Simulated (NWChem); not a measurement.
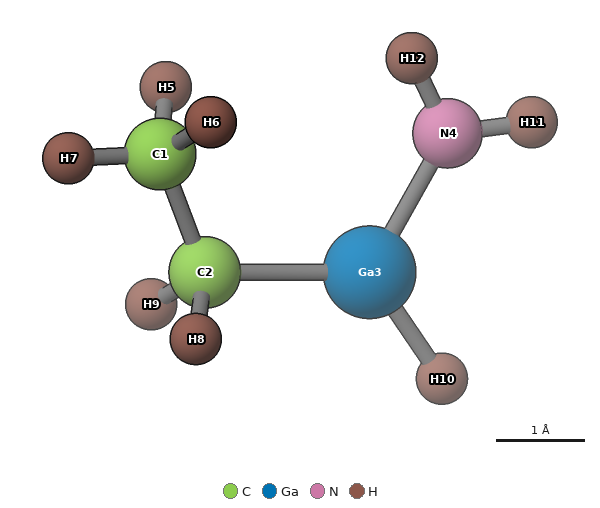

**Figure 1.** The structure as given in the input (ball-and-stick view, seen at a tilt; atoms are numbered from 1 in the order of the input). Sticks mark near contacts. Bond lengths as drawn: C–C 1.52 Å, C–Ga 1.97 Å, C–H 1.09 to 1.10 Å, Ga–H 1.57 Å, Ga–N 1.82 Å and H–N 1.01 Å.

# Energy and gradient calculation, with input and output: C2H8GaN

System: C2H8GaN, SMILES C[CH2][GaH][NH2].
Method: B3LYP/6-31G*, RKS (NWChem 7.3.0).

The geometry comes from this level: PBE0-D4/def2-TZVP.

The input
```
START test
memory stack 880 mb heap 220 mb global 1100 mb

GEOMETRY noautosym nocenter noautoz
 C     -1.372400    -0.749900    -0.088200
 C     -0.037600    -1.041400     0.587900
 Ga     1.338700     0.343200     0.314200
 N      0.871900     1.775800    -0.707000
 H     -1.262300    -0.650200    -1.171500
 H     -1.814100     0.181600     0.276400
 H     -2.103700    -1.544500     0.089600
 H     -0.171200    -1.170500     1.667700
 H      0.373800    -1.993900     0.235700
 H      2.800500     0.355000     0.877100
 H      1.486000     2.543700    -0.917500
 H     -0.032600     1.896100    -1.130400
END

BASIS "ao basis" spherical bse
 * library 6-31G*
END

DFT
 xc b3lyp
 grid fine
 convergence energy 1e-08
 maxiter 100
 mulliken
 print low
END

TASK dft gradient
```

Machine: 1 thread of AMD EPYC (Zen 4), 16 GiB of memory available, shared host.

Launch command:
```bash
nwchem test.nw > test.out
```

Output
```
Northwest Computational Chemistry Package (NWChem) 7.3.0
             --------------------------------------------------------

           Job information
           ---------------

    nwchem branch   = 7.3.0
    use scalapack   = T
    input           = test.nw
    prefix          = test.
    data base       = ./test.db
    status          = startup
    nproc           =        1

           Memory information
           ------------------

    heap     =     28835840 doubles =      220.0 Mbytes
    stack    =    115343357 doubles =      880.0 Mbytes
    global   =    144179200 doubles =     1100.0 Mbytes (distinct from heap & stack)
    total    =    288358397 doubles =     2200.0 Mbytes
    verify   = yes
    hardfail = no

           Directory information
           ---------------------

  0 permanent = .
  0 scratch   = .

                                NWChem Input Module
                                -------------------

 Scaling coordinates for geometry "geometry" by  1.889725989
 (inverse scale =  0.529177249)

                             Geometry "geometry" -> ""
                             -------------------------

 Output coordinates in angstroms (scale by  1.889725989 to convert to a.u.)

  No.       Tag          Charge          X              Y              Z
 ---- ---------------- ---------- -------------- -------------- --------------
    1 C                    6.0000    -1.37240000    -0.74990000    -0.08820000
    2 C                    6.0000    -0.03760000    -1.04140000     0.58790000
    3 Ga                  31.0000     1.33870000     0.34320000     0.31420000
    4 N                    7.0000     0.87190000     1.77580000    -0.70700000
    5 H                    1.0000    -1.26230000    -0.65020000    -1.17150000
    6 H                    1.0000    -1.81410000     0.18160000     0.27640000
    7 H                    1.0000    -2.10370000    -1.54450000     0.08960000
    8 H                    1.0000    -0.17120000    -1.17050000     1.66770000
    9 H                    1.0000     0.37380000    -1.99390000     0.23570000
   10 H                    1.0000     2.80050000     0.35500000     0.87710000
   11 H                    1.0000     1.48600000     2.54370000    -0.91750000
   12 H                    1.0000    -0.03260000     1.89610000    -1.13040000

      Atomic Mass
      -----------

      C                 12.000000
      Ga                68.925700
      N                 14.003070
      H                  1.007825

 Effective nuclear repulsion energy (a.u.)     268.7461304044

            Nuclear Dipole moment (a.u.)
            ----------------------------
        X                 Y               Z
 ---------------- ---------------- ----------------
    72.6021386457    22.5620054955    14.5820705909

            XYZ format geometry
            -------------------
    12
 geometry
 C                    -1.37240000    -0.74990000    -0.08820000
 C                    -0.03760000    -1.04140000     0.58790000
 Ga                    1.33870000     0.34320000     0.31420000
 N                     0.87190000     1.77580000    -0.70700000
 H                    -1.26230000    -0.65020000    -1.17150000
 H                    -1.81410000     0.18160000     0.27640000
 H                    -2.10370000    -1.54450000     0.08960000
 H                    -0.17120000    -1.17050000     1.66770000
 H                     0.37380000    -1.99390000     0.23570000
 H                     2.80050000     0.35500000     0.87710000
 H                     1.48600000     2.54370000    -0.91750000
 H                    -0.03260000     1.89610000    -1.13040000

 ==============================================================================
                                internuclear distances
 ------------------------------------------------------------------------------
       center one      |      center two      | atomic units |  angstroms
 ------------------------------------------------------------------------------
    2 C                |   1 C                |     2.88069  |     1.52439
    3 Ga               |   2 C                |     3.72532  |     1.97135
    4 N                |   3 Ga               |     3.43966  |     1.82019
    5 H                |   1 C                |     2.06629  |     1.09344
    6 H                |   1 C                |     2.06640  |     1.09349
    7 H                |   1 C                |     2.06819  |     1.09444
    8 H                |   2 C                |     2.07051  |     1.09567
    9 H                |   2 C                |     2.07057  |     1.09570
   10 H                |   3 Ga               |     2.96022  |     1.56648
   11 H                |   4 N                |     1.90018  |     1.00553
   12 H                |   4 N                |     1.90090  |     1.00591
 ------------------------------------------------------------------------------
                         number of included internuclear distances:         11
 ==============================================================================

 ==============================================================================
                                 internuclear angles
 ------------------------------------------------------------------------------
        center 1       |       center 2       |       center 3       |  degrees
 ------------------------------------------------------------------------------
    2 C                |   1 C                |   5 H                |   111.63
    2 C                |   1 C                |   6 H                |   111.64
    2 C                |   1 C                |   7 H                |   111.97
    5 H                |   1 C                |   6 H                |   107.06
    5 H                |   1 C                |   7 H                |   107.12
    6 H                |   1 C                |   7 H                |   107.12
    1 C                |   2 C                |   3 Ga               |   114.55
    1 C                |   2 C                |   8 H                |   110.66
    1 C                |   2 C                |   9 H                |   110.64
    3 Ga               |   2 C                |   8 H                |   107.74
    3 Ga               |   2 C                |   9 H                |   107.69
    8 H                |   2 C                |   9 H                |   105.08
    2 C                |   3 Ga               |   4 N                |   116.85
    2 C                |   3 Ga               |  10 H                |   127.37
    4 N                |   3 Ga               |  10 H                |   115.78
    3 Ga               |   4 N                |  11 H                |   124.19
    3 Ga               |   4 N                |  12 H                |   124.12
   11 H                |   4 N                |  12 H                |   111.70
 ------------------------------------------------------------------------------
                            number of included internuclear angles:         18
 ==============================================================================

 Summary of "ao basis" -> "" (spherical)
 ------------------------------------------------------------------------------
       Tag                 Description            Shells   Functions and Types
 ---------------- ------------------------------  ------  ---------------------
 *                           6-31G*                   on all atoms

                                 NWChem DFT Module
                                 -----------------

                      Basis "ao basis" -> "ao basis" (spherical)
                      -----
  [basis functions not shown]

 Summary of "ao basis" -> "ao basis" (spherical)
 ------------------------------------------------------------------------------
       Tag                 Description            Shells   Functions and Types
 ---------------- ------------------------------  ------  ---------------------
 C                           6-31G*                  6       14   3s2p1d
 Ga                          6-31G*                 12       32   5s4p3d
 N                           6-31G*                  6       14   3s2p1d
 H                           6-31G*                  2        2   2s

  Caching 1-el integrals
   Time after variat. SCF:      0.7

     ---------------------------------------------
      Total Density - Mulliken Population Analysis
     ---------------------------------------------

    Atom       Charge   Shell Charges
 -----------   ------   -------------------------------------------------------
    1 C    6     6.67   2.00  0.71  2.04  0.68  1.21  0.04
    2 C    6     6.73   2.00  0.72  2.04  0.66  1.29  0.03
    3 Ga  31    30.28   2.00  2.00  6.00  2.00  5.99  1.05  0.96  0.09  0.10  6.84  2.97  0.27
    4 N    7     8.33   2.00  0.83  2.71  0.82  1.96  0.01
    5 H    1     0.77   0.47  0.30
    6 H    1     0.77   0.47  0.30
    7 H    1     0.77   0.47  0.30
    8 H    1     0.75   0.46  0.29
    9 H    1     0.75   0.46  0.29
   10 H    1     1.04   0.45  0.58
   11 H    1     0.56   0.41  0.15
   12 H    1     0.57   0.41  0.15
   Time prior to 1st pass:      0.7

           Memory utilization after 1st SCF pass:
           Heap Space remaining (MW):        0.00                 468
          Stack Space remaining (MW):      115.34           115342572

   convergence    iter        energy       DeltaE   RMS-Dens  Diis-err    time
 ---------------- ----- ----------------- --------- --------- ---------  ------
 d= 0,ls=0.0,diis     1  -2060.3438124940 -2.33D+03  1.21D-02  5.09D-01     3.1
 d= 0,ls=0.0,diis     2  -2060.2940308413  4.98D-02  7.37D-03  9.31D-01     5.1
 d= 0,ls=0.0,diis     3  -2060.4023227702 -1.08D-01  1.81D-03  6.52D-02     7.2
 d= 0,ls=0.0,diis     4  -2060.4093862945 -7.06D-03  5.33D-04  8.93D-03     9.4
 d= 0,ls=0.0,diis     5  -2060.4100306941 -6.44D-04  1.09D-04  1.33D-04    11.6
  Resetting Diis
 d= 0,ls=0.0,diis     6  -2060.4100444869 -1.38D-05  2.10D-05  4.79D-06    13.7
 d= 0,ls=0.0,diis     7  -2060.4100449611 -4.74D-07  1.75D-05  1.22D-06    15.9
 d= 0,ls=0.0,diis     8  -2060.4100448331  1.28D-07  1.01D-05  2.63D-06    18.0
 d= 0,ls=0.0,diis     9  -2060.4100450836 -2.51D-07  5.07D-07  2.71D-09    20.2
 d= 0,ls=0.0,diis    10  -2060.4100450838 -1.59D-10  2.48D-07  1.32D-09    22.3

         Total DFT energy =    -2060.410045083775
      One electron energy =    -3400.873351939912
           Coulomb energy =     1167.604368312372
    Exchange-Corr. energy =      -95.887191860652
 Nuclear repulsion energy =      268.746130404417

 Numeric. integr. density =       58.000014346412

     Total iterative time =     21.6s

     ---------------------------------------------
      Total Density - Mulliken Population Analysis
     ---------------------------------------------

    Atom       Charge   Shell Charges
 -----------   ------   -------------------------------------------------------
    1 C    6     6.44   2.00  0.67  2.12  0.63  0.99  0.04
    2 C    6     6.35   2.00  0.67  2.09  0.58  0.99  0.03
    3 Ga  31    30.84   2.00  2.00  6.00  2.00  5.99  1.15  1.43  0.02  0.13  6.80  2.93  0.40
    4 N    7     7.80   2.00  0.77  2.51  0.81  1.69  0.02
    5 H    1     0.85   0.53  0.32
    6 H    1     0.85   0.53  0.32
    7 H    1     0.86   0.53  0.33
    8 H    1     0.85   0.52  0.32
    9 H    1     0.85   0.52  0.32
   10 H    1     0.97   0.48  0.49
   11 H    1     0.67   0.51  0.16
   12 H    1     0.68   0.51  0.17

     -------------------------------------------
      Total Density - Lowdin Population Analysis
     -------------------------------------------

    Atom       Charge   Shell Charges
 -----------   ------   -------------------------------------------------------
    1 C    6     6.35   1.99  0.55  1.91  0.43  1.41  0.07
    2 C    6     6.40   1.99  0.53  1.89  0.43  1.50  0.06
    3 Ga  31    30.87   2.00  2.00  6.00  1.98  5.91  0.74  1.33  0.25  0.38  6.61  3.06  0.61
    4 N    7     7.55   1.99  0.69  2.34  0.56  1.93  0.04
    5 H    1     0.87   0.50  0.37
    6 H    1     0.87   0.50  0.37
    7 H    1     0.88   0.50  0.38
    8 H    1     0.85   0.50  0.36
    9 H    1     0.85   0.50  0.36
   10 H    1     1.01   0.46  0.55
   11 H    1     0.75   0.47  0.28
   12 H    1     0.75   0.47  0.28

                         DFT ENERGY GRADIENTS

    atom               coordinates                        gradient
                 x          y          z           x          y          z
   1 C      -2.593460  -1.417106  -0.166674    0.003238  -0.000740   0.001590
   2 C      -0.071054  -1.967961   1.110970   -0.001403   0.003278  -0.002427
   3 Ga      2.529776   0.648554   0.593752   -0.001835   0.001981  -0.001868
   4 N       1.647652   3.355775  -1.336036   -0.000264  -0.001267   0.000638
   5 H      -2.385401  -1.228700  -2.213814   -0.000099  -0.000045   0.002363
   6 H      -3.428152   0.343174   0.522320    0.001100  -0.001863  -0.000831
   7 H      -3.975417  -2.918682   0.169319    0.001852   0.001915  -0.000385
   8 H      -0.323521  -2.211924   3.151496    0.000230  -0.000250  -0.001975
   9 H       0.706380  -3.767925   0.445408   -0.000923   0.001492   0.001005
  10 H       5.292178   0.670853   1.657479   -0.002984  -0.000413  -0.000920
  11 H       2.808133   4.806896  -1.733824   -0.003717  -0.003909   0.000845
  12 H      -0.061605   3.583109  -2.136146    0.004805  -0.000180   0.001966

 Task  times  cpu:       30.4s     wall:       30.4s
 Total times  cpu:       30.4s     wall:       30.4s
```

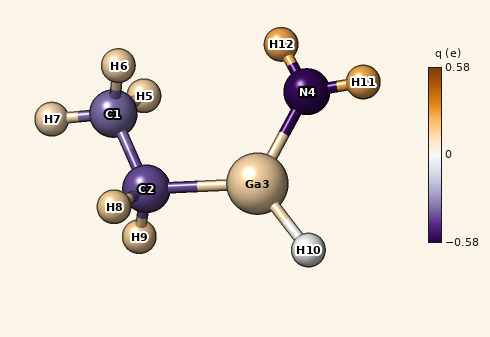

**Figure 2.** Löwdin charges, as the colour of each atom (ball-and-stick view, seen at a tilt; atoms are numbered from 1 in the order of the input). By element: C −0.40 to −0.35, Ga +0.13, N −0.55 and H −0.01 to +0.25 e.

Summary

```tsv
quantity	value
outcome	converged
total energy	−2060.410045 hartree
largest force	0.281 eV/Å
wall time	31 s
peak memory	0.13 GiB
```
